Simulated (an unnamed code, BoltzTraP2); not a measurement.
# Strain and the band edges of NaBeBr3 (invented, started as perovskite)

What does a small strain do to the gap and valleys of NaBeBr3 (invented, started as perovskite)? The cell was relaxed beforehand at this level; its volume lies 8.7 % over that of the starting entry.

Main program and level: unnamed code; DFT PBE, scalar-relativistic, plane waves, PAW.

## (1) Set-up

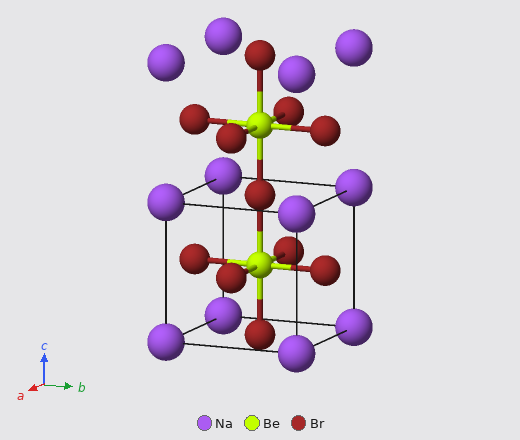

The starting structure, seen slightly off an axis (sodium purple, beryllium green, bromine red). 1×1×2 cells are drawn. Some periodic images of atoms are drawn too.

## (2) Tighter thresholds

The runs that follow take small differences, which need a base closer to rest than an ordinary relaxation gives.

The input, input.yaml:

```yaml
crystal:
  lattice:
    - [4.954914279, 0.0, 0.0]
    - [0.0, 4.954914279, 0.0]
    - [0.0, 0.0, 4.954914279]
  atoms:
    - { symbol: Na, position: [0.0, 0.0, 0.0] }
    - { symbol: Be, position: [0.5, 0.5, 0.5] }
    - { symbol: Br, position: [0.5, 0.5, 0.0] }
    - { symbol: Br, position: [0.5, 0.0, 0.5] }
    - { symbol: Br, position: [0.0, 0.5, 0.5] }
kpoints:
  mp_grid: { grid: [6, 6, 6] }
hamiltonian:
  xc: pbe
scf:
  occupations: { method: fixed }
output:
  forces: true
  stress: true
  eigenvalues: true
relax:
  adjacent_minimum: "off"
  f_tol: 0.001
  max_steps: 60
  cell: { stress_tol: 0.01 }
```

On the command line:

```console
> dft run input.yaml --threads 4 --pin off --max-ram 9216MiB --backend cpu --events-out ev --progress --plain --runs-dir out
```

Numbers of over 12 decimals in the logs are rounded to 6 here.

The program printed:

```text
Engine: dft, aarch64-unknown-linux-gnu
Pseudopotentials: kind: paw
Pseudopotential: Na, paw, valence charge 9, recommended cutoff 420 eV (normal), Na.paw
Pseudopotential: Be, paw, valence charge 2, recommended cutoff 420 eV (normal), Be.paw
Pseudopotential: Br, paw, valence charge 7, recommended cutoff 420 eV (normal), Br.paw
Functional definition: PBE
  parameter kappa = 0.804
[...]
F+E_penalty+E_count = -9933.04409935 eV   max|allowed force component| = 2.925e-30 eV/Å   (the final SCF, on the basis selected at the relaxed cell)
  cell:  # Å, volume = 121.6903 Å³
    - [4.955475, 0, 0.0]
    - [0, 4.955475, 0]
    - [0.0, 0, 4.955475]
  atoms:
    - { symbol: Na, position: [0, 0, 0] }
    - { symbol: Be, position: [0.5, 0.5, 0.5] }
    - { symbol: Br, position: [0.5, 0.5, 0] }
    - { symbol: Br, position: [0.5, 0, 0.5] }
    - { symbol: Br, position: [0, 0.5, 0.5] }
[key lines of the parts left out:]
SCF converged after 7 iterations
Free energy (F): -9933.044099 eV
Fermi energy:    3.272942 eV
P = ⅓ Tr σ = 0.0006 GPa (0.006 kbar)
```

Elapsed: 2.8 s, on 4 threads of Arm Neoverse V2, shared host; peak memory 0.41 GiB.

Little changed from the start: no atom moved by 0.005 Å and no cell edge by 0.1 %.

This step gave:

```
free energy                         : -9933.0441 eV
pressure                            : 5.90e-4 GPa
energy per atom                     : -1986.6088 eV
volume per atom                     : 24.34 Å³
VBM k                               : -0.5, -0.5, -0.5
CBM k                               : 0, 0, 0
gap on the ground-state mesh        : 0.9697 eV
direct gap on the ground-state mesh : 1.722 eV
```

## (3) Curvature at the band edges

Central differences along 13 directions give the curvature at each extremum. Two step lengths are used, which the caption names.

The input, input.yaml:

```yaml
crystal:
  lattice:
    - [4.9554749052, 0.0, 0.0]
    - [0.0, 4.9554749052, 0.0]
    - [0.0, 0.0, 4.9554749052]
  atoms:
    - { symbol: Na, position: [0.0, 0.0, 0.0] }
    - { symbol: Be, position: [0.5, 0.5, 0.5] }
    - { symbol: Br, position: [0.5, 0.5, 0.0] }
    - { symbol: Br, position: [0.5, 0.0, 0.5] }
    - { symbol: Br, position: [0.0, 0.5, 0.5] }
kpoints:
  mp_grid: { grid: [6, 6, 6] }
hamiltonian:
  xc: pbe
scf:
  occupations: { method: gaussian, width: 0.01 }
  n_extra_bands: 11
output:
  eigenvalues: true
  eigenstates:
    kpoints:
      - [0.0, 0.0, 0.0]
      - [0.006309507, 0.0, 0.0]
      - [0.0, 0.006309507, 0.0]
      - [0.0, 0.0, 0.006309507]
      - [0.004461495, 0.004461495, 0.0]
      - [0.004461495, -0.004461495, 0.0]
      - [0.004461495, 0.0, 0.004461495]
      - [0.004461495, 0.0, -0.004461495]
      [... 98 more points cut here ...]
checkpoint:
  read: start.run
  write: ck
  compress: false
  write_wavefunctions: false
  write_every: 100000
```

The program printed:

```text
Warning: checkpoint.read: basis.xc_grid differs: saved 2, current 1 (points along each axis for each point of the dense box; where the key is left out runs that use forces, runs that use the stress, dielectric runs by a finite field, finite-displacement phonons, runs of phonons.displacement_patterns under a GGA or a meta-GGA, phonons by method: dfpt, dielectric runs by the response, runs on support functions, runs on [...]
[...]
--- Band table (eV; the first three rows and the last of 20) ---
  k-point 0: bands = [... 12 lower, 2.1598, 2.5204, 2.5204, 2.5204, 4.2425, 6.5581, 10.1269, 10.1269, ... 7 higher]
  k-point 1: bands = [... 12 lower, 2.0434, 2.0663, 2.4446, 2.4446, 4.7329, 7.0263, 10.1106, 10.5314, ... 7 higher]
  k-point 2: bands = [... 12 lower, 1.7028, 1.8917, 2.3996, 2.3996, 5.8520, 8.0433, 9.3519, 10.3985, ... 7 higher]
  k-point 19: bands = [... 12 lower, 2.2884, 3.2729, 3.2729, 3.2729, 6.9344, 7.1780, 7.1780, 7.1780, ... 7 higher]
[key lines of the parts left out:]
SCF converged after 2 iterations
Free energy (F): -9933.044105 eV
Fermi energy:    3.757797 eV
```

It took 3.9 s on 4 threads; peak memory 0.43 GiB.

This step gave:

```
gap                             : 0.9696 eV
gap on the ground-state mesh    : 0.9696 eV
least direct gap at the extrema : 1.722 eV
```

Principal masses from central differences at 0.008 and 0.03 1/Å; none where several bands meet, where no mass tensor could be fitted or where the gap at the point is too small for a parabola. Band extrema:

```csv
band,point,k1,k2,k3,valleys in the zone,degeneracy,E - E_VBM (eV),direct gap there (eV),m1 (m_e),m2 (m_e),m3 (m_e),DOS mass of one valley (m_e),conductivity mass (m_e),non-parabolicity (1/eV)
conduction,Γ,0,0,0,1,1,0.9696,1.722,0.289,0.289,0.289,0.289,0.289,-
valence,R,-0.5,-0.5,-0.5,1,3,0,3.661,-,-,-,-,-,-
```

The refined gap is 0.970 eV, within a few meV of the value on the ground-state mesh. The valence top is threefold here, which spin–orbit coupling would split.

## (4) Strained cell: uniform, +0.5 %

Uniform scaling of the cell gives the volume potentials and the stiffness against it.

The cell differs from the one that the last finished run ended in (a 4.955 → 4.980 Å, b 4.955 → 4.980 Å, c 4.955 → 4.980 Å).

The input, input.yaml:

```yaml
crystal:
  lattice:
    - [4.9802522797, 0.0, 0.0]
    - [0.0, 4.9802522797, 0.0]
    - [0.0, 0.0, 4.9802522797]
  atoms:
    - { symbol: Na, position: [0.0, 0.0, 0.0] }
    - { symbol: Be, position: [0.5, 0.5, 0.5] }
    - { symbol: Br, position: [0.5, 0.5, 0.0] }
    - { symbol: Br, position: [0.5, 0.0, 0.5] }
    - { symbol: Br, position: [0.0, 0.5, 0.5] }
kpoints:
  mp_grid: { grid: [4, 4, 4] }
hamiltonian:
  xc: pbe
scf:
  occupations: { method: gaussian, width: 0.01 }
  n_extra_bands: 9
output:
  forces: true
  stress: true
  eigenvalues: true
  eigenstates: { kpoints: [[0.0, 0.0, 0.0], [0.5, 0.5, 0.5]] }
  write_potential: true
  volumetric_format: npy
```

The program printed:

```text
[...]
Crystal: 5 atoms, lattice volume = 123.525 Å³
Basis set: ecut = 420 eV, 2469 PW (Γ), exchange–correlation on 72×72×72 points (8 copies of the dense FFT grid, shifted against one another)
Bands: 25, of which v1, the nominal top of the filled ones, is band 16 counted from 1 (15 counted from 0)
Symmetry: 48 space group operations
[...]
k-points: 10 of 64
[...]
k-point 0: bands = [... 12 lower, 2.0345, 2.3830, 2.3830, 2.3830, 4.0707, 6.3931, 9.9985, 9.9985, ... 5 higher]
  k-point 1: bands = [... 12 lower, 1.7673, 1.8584, 2.2783, 2.2783, 5.0661, 7.3233, 9.7781, 10.5519, ... 5 higher]
  k-point 2: bands = [... 12 lower, 1.3993, 1.6969, 2.2628, 2.2628, 6.9956, 7.5562, 8.8298, 9.4341, ... 5 higher]
  k-point 9: bands = [... 12 lower, 2.1464, 3.1192, 3.1192, 3.1192, 6.8110, 7.0171, 7.0171, 7.0171, ... 5 higher]
[key lines of the parts left out:]
SCF converged after 6 iterations
Free energy (F): -9933.039500 eV
Fermi energy:    3.595036 eV
P = ⅓ Tr σ = -0.4938 GPa (-4.938 kbar)
```

Wall time 0.86 s (4 threads); peak memory 0.37 GiB; 2.9 s of CPU time.

A gap read on the k-mesh alone can miss the band edges.

From the run's Fermi level; bands 1 to 16 are filled. Levels at the listed points:

```csv
k1,k2,k3,band 14 (eV),band 15 (eV),band 16 (eV),band 17 (eV),band 18 (eV),band 19 (eV)
0,0,0,-1.212,-1.212,-1.212,0.4757,2.798,6.403
0.5,0.5,0.5,-0.4758,-0.4758,-0.4758,3.216,3.422,3.422
```

The pressure is -0.49 GPa.

## (5) Strained cell: uniform, -0.5 %

The opposite sign, so that central differences cancel the even orders.

The cell differs from the one that the last finished run ended in (a 4.980 → 4.931 Å, b 4.980 → 4.931 Å, c 4.980 → 4.931 Å).

input.yaml: that of step 4 with these lines changed.

```diff
@@ -2,5 +2,5 @@
   lattice:
-    - [4.9802522797, 0.0, 0.0]
-    - [0.0, 4.9802522797, 0.0]
-    - [0.0, 0.0, 4.9802522797]
+    - [4.9306975307, 0.0, 0.0]
+    - [0.0, 4.9306975307, 0.0]
+    - [0.0, 0.0, 4.9306975307]
   atoms:
```

The program printed:

```text
[...]
Crystal: 5 atoms, lattice volume = 119.874 Å³
Basis set: ecut = 420 eV, 2325 PW (Γ), exchange–correlation on 72×72×72 points (8 copies of the dense FFT grid, shifted against one another)
Bands: 25, of which v1, the nominal top of the filled ones, is band 16 counted from 1 (15 counted from 0)
Symmetry: 48 space group operations
[...]
k-points: 10 of 64
[...]
k-point 0: bands = [... 12 lower, 2.2890, 2.6615, 2.6615, 2.6615, 4.4135, 6.7297, 10.2581, 10.2581, ... 5 higher]
  k-point 1: bands = [... 12 lower, 2.0049, 2.0992, 2.5496, 2.5496, 5.3946, 7.7011, 10.0792, 10.7985, ... 5 higher]
  k-point 2: bands = [... 12 lower, 1.6157, 1.9259, 2.5329, 2.5329, 7.3975, 7.8508, 9.1684, 9.8942, ... 5 higher]
  k-point 9: bands = [... 12 lower, 2.4341, 3.4315, 3.4315, 3.4315, 7.0607, 7.3396, 7.3396, 7.3396, ... 5 higher]
[key lines of the parts left out:]
SCF converged after 6 iterations
Free energy (F): -9933.039289 eV
Fermi energy:    3.922541 eV
P = ⅓ Tr σ = 0.5406 GPa (5.406 kbar)
```

Wall time 0.82 s (4 threads); peak memory 0.37 GiB; 2.7 s of CPU time.

From the run's Fermi level; bands 1 to 16 are filled. Levels at the listed points:

```csv
k1,k2,k3,band 14 (eV),band 15 (eV),band 16 (eV),band 17 (eV),band 18 (eV),band 19 (eV)
0,0,0,-1.261,-1.261,-1.261,0.491,2.807,6.335
0.5,0.5,0.5,-0.4911,-0.4911,-0.4911,3.138,3.417,3.417
```

The pressure is 0.54 GPa.

The run ends at a pressure of 0.54 GPa.

## (6) Strained cell: along z, +0.5 %

A stretch along z lowers the symmetry: it can split degenerate edges and shift valleys on the z axis against those on x and y.

The cell differs from the one that the last finished run ended in (a 4.931 → 4.955 Å, b 4.931 → 4.955 Å, c 4.931 → 4.980 Å).

input.yaml: that of step 5 with these lines changed.

```diff
@@ -2,5 +2,5 @@
   lattice:
-    - [4.9306975307, 0.0, 0.0]
-    - [0.0, 4.9306975307, 0.0]
-    - [0.0, 0.0, 4.9306975307]
+    - [4.9554749052, 0.0, 0.0]
+    - [0.0, 4.9554749052, 0.0]
+    - [0.0, 0.0, 4.9802522797]
   atoms:
```

The program printed:

```text
[...]
Crystal: 5 atoms, lattice volume = 122.299 Å³
Basis set: ecut = 420 eV, 2405 PW (Γ), exchange–correlation on 72×72×72 points (8 copies of the dense FFT grid, shifted against one another)
Bands: 25, of which v1, the nominal top of the filled ones, is band 16 counted from 1 (15 counted from 0)
Symmetry: 16 space group operations
[...]
k-points: 18 of 64
[...]
k-point 0: bands = [... 12 lower, 2.1194, 2.4706, 2.4706, 2.4830, 4.1846, 6.5028, 10.0791, 10.0891, ... 5 higher]
  k-point 1: bands = [... 12 lower, 1.8467, 1.9393, 2.3716, 2.3716, 5.1677, 7.4444, 9.8647, 10.6450, ... 5 higher]
  k-point 2: bands = [... 12 lower, 1.4803, 1.7776, 2.3568, 2.3568, 7.0867, 7.6385, 8.9505, 9.5716, ... 5 higher]
  k-point 17: bands = [... 12 lower, 2.2448, 3.2156, 3.2156, 3.2339, 6.8935, 7.0896, 7.1403, 7.1403, ... 5 higher]
[key lines of the parts left out:]
SCF converged after 6 iterations
Free energy (F): -9933.041955 eV
Fermi energy:    3.709230 eV
P = ⅓ Tr σ = -0.1640 GPa (-1.640 kbar)
```

Wall time 1.2 s (4 threads); peak memory 0.4 GiB; 4.3 s of CPU time.

From the run's Fermi level; bands 1 to 16 are filled. Levels at the listed points:

```csv
k1,k2,k3,band 14 (eV),band 15 (eV),band 16 (eV),band 17 (eV),band 18 (eV),band 19 (eV)
0,0,0,-1.239,-1.239,-1.226,0.4754,2.793,6.37
0.5,0.5,0.5,-0.4936,-0.4936,-0.4754,3.184,3.38,3.431
```

At this level the gap is 0.95 eV on the k-mesh of the self-consistent run, which can miss the band edges.

## (7) Strained cell: along z, -0.5 %

The opposite sign, so that central differences cancel the even orders.

The cell differs from the one that the last finished run ended in (c 4.980 → 4.931 Å).

input.yaml: that of step 6 with these lines changed.

```diff
@@ -4,3 +4,3 @@
     - [0.0, 4.9554749052, 0.0]
-    - [0.0, 0.0, 4.9802522797]
+    - [0.0, 0.0, 4.9306975307]
   atoms:
```

The program printed:

```text
[...]
Crystal: 5 atoms, lattice volume = 121.082 Å³
Basis set: ecut = 420 eV, 2365 PW (Γ), exchange–correlation on 72×72×72 points (8 copies of the dense FFT grid, shifted against one another)
Bands: 25, of which v1, the nominal top of the filled ones, is band 16 counted from 1 (15 counted from 0)
Symmetry: 16 space group operations
[...]
k-points: 18 of 64
[...]
k-point 0: bands = [... 12 lower, 2.2059, 2.5589, 2.5719, 2.5719, 4.2989, 6.6149, 10.1655, 10.1757, ... 5 higher]
  k-point 1: bands = [... 12 lower, 1.9235, 2.0163, 2.4537, 2.4537, 5.2924, 7.5746, 9.9902, 10.7033, ... 5 higher]
  k-point 2: bands = [... 12 lower, 1.5328, 1.8431, 2.4362, 2.4362, 7.3063, 7.7676, 9.0430, 9.7529, ... 5 higher]
  k-point 17: bands = [... 12 lower, 2.3408, 3.3136, 3.3319, 3.3319, 6.9767, 7.2135, 7.2135, 7.2658, ... 5 higher]
[key lines of the parts left out:]
SCF converged after 6 iterations
Free energy (F): -9933.041896 eV
Fermi energy:    3.815398 eV
P = ⅓ Tr σ = 0.1807 GPa (1.807 kbar)
```

Wall time 1.2 s (4 threads); peak memory 0.4 GiB; 4.2 s of CPU time.

From the run's Fermi level; bands 1 to 16 are filled. Levels at the listed points:

```csv
k1,k2,k3,band 14 (eV),band 15 (eV),band 16 (eV),band 17 (eV),band 18 (eV),band 19 (eV)
0,0,0,-1.256,-1.244,-1.244,0.4835,2.8,6.35
0.5,0.5,0.5,-0.5018,-0.4835,-0.4835,3.161,3.398,3.398
```

The run ends at a pressure of 0.18 GPa.

[end of part 1 of 2]

[Launcher and loader lines and one remark on files are left out of these logs.]

[Logs are printed without paths, hosts, clocks, repeated set-up lines and the standing remarks that a program may print on its own settings, such as how far it seeks lower states.]

[Hosts, paths, dates, database ids (printed as entryN), source tags and the programs' standing remarks are cut or masked in the printed files.]
